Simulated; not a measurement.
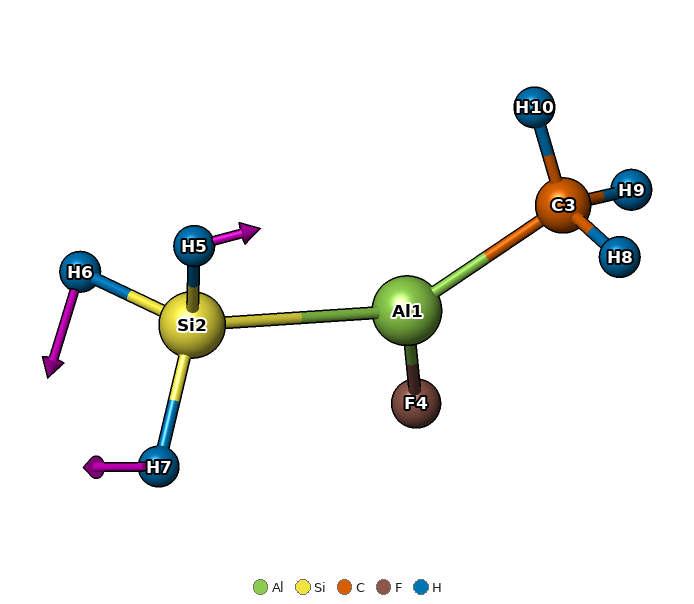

The arrows show one normal mode. Harmonic vibrations computed with RKS PBE0-D4/def2-TZVP at a stationary point of the same level.

**Describe the motion.**

Mostly H–Si–H bending.

**Estimate its harmonic wavenumber.**

935 cm⁻¹; it is mode 14 of 24 counted from the lowest.

Run time: the PBE0-D4/def2-TZVP vibrational analysis behind this (10 atoms in its input) took 83 s of wall time on 4 threads of Arm Neoverse V1. The host was shared, and the program was a development build.
